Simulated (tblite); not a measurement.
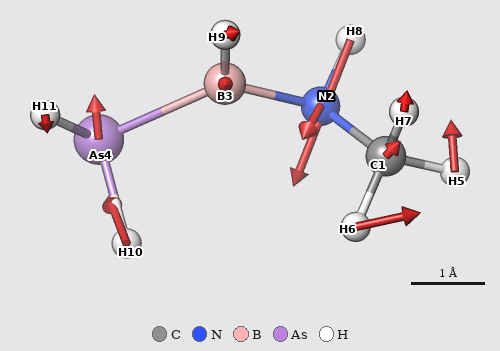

This is a relaxation of CH$_{7}$AsBN. The starting structure is drawn; red arrows show the displacements, at their true length. The two geometries are superimposed by the best rigid fit.

The picture is a ball-and-stick view, seen face on.

Computed with tblite, GFN2-xTB geometry optimisation, gas phase. 

> Which element moves most?

Hydrogen: up to 2.19 Å, against 0.74 Å for nitrogen.

> Describe the change and its energy.

H8 moves most after the best rigid fit: 2.19 Å. By element the largest moves are H 2.19 Å, N 0.74 Å, As 0.64 Å, C 0.31 Å, B 0.22 Å. Near-neighbour distances that change, for instance: N2–B3 1.548 → 1.377 Å, As4–H11 1.572 → 1.504 Å, As4–H10 1.561 → 1.512 Å, N2–H8 1.038 → 1.013 Å. Among the angles between lasting bonds that change: C1–N2–B3 109.4° → 127.9°, B3–N2–H8 106.0° → 120.5°, H10–As4–H11 93.1° → 89.5°. Among other motions, groups turn about B3–As4 by about 50°. Over 105 geometry steps the energy falls by 31.7 kcal/mol.

Cost: the GFN2-xTB geometry optimisation behind this (11 atoms in its input) took 0.98 s (wall time) on one thread of Intel Xeon at 2.5 GHz, with a peak memory of 0.18 GiB. The host was shared with other jobs.
